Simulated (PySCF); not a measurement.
The calculation's input:

```
{"job": {"kind": "nmr", "xc": "PBE0", "basis": "pcSseg-1"}, "charge": 0, "multiplicity": 1}
C     -2.219133     0.424054     0.028378
C     -1.270055    -0.697780     0.416586
O      0.064347    -0.373963     0.004467
C      1.028614    -0.297726     0.922034
O      0.873342    -0.534327     2.094578
Si     2.658338     0.256486     0.071535
F      2.451371     1.815570    -0.271473
H     -3.235668     0.149082     0.296091
H     -2.169358     0.602564    -1.042773
H     -1.952152     1.341593     0.547322
H     -1.265946    -0.858950     1.499400
H     -1.540376    -1.629135    -0.089955
H      2.803373    -0.397399    -1.216939
H      3.772623     0.199457     0.998607
```

Command:

```sh
OMP_NUM_THREADS=1 python probes_run.py task.json out
```

Geometry: GFN2-xTB.

Theory: PBE0/pcSseg-1, SCF density, gas phase, non-relativistic in PySCF 2.14.0.

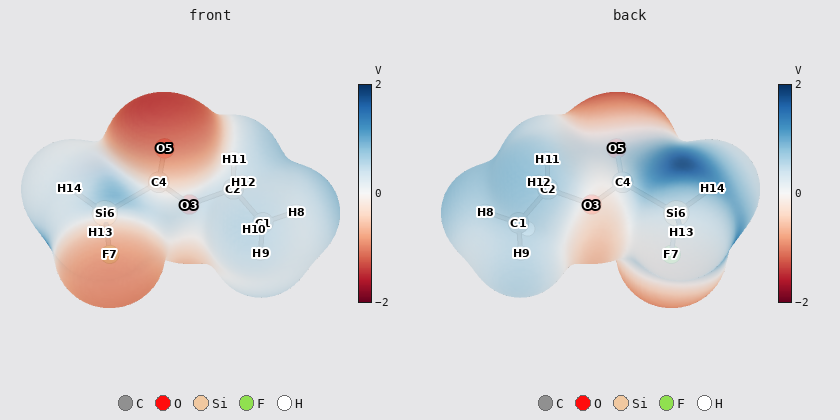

C$_{3}$H$_{7}$FO$_{2}$Si (SMILES CCOC(=O)[SiH2]F). The electrostatic potential painted on the density surface at 0.001 e/bohr³, seen from the front and from behind; the colour scale runs from red (negative) to blue (positive).

### Which sites attract a positive test charge, and which a negative one?

A positive charge is drawn to the negative regions and a negative charge to the positive ones. The most negative region (about −1.4 V) lies over O5, the most positive (about +1.7 V) over Si6. O5 is a likely acceptor of a hydrogen bond.

### How polar is the molecule by this calculation?

Its dipole moment is 2.11 D.

The PBE0/pcSseg-1 NMR shielding run behind this (14 atoms in its input) needed 21 s on one thread of Arm Neoverse V2, with a peak memory of 0.73 GiB. The host was shared with other jobs.
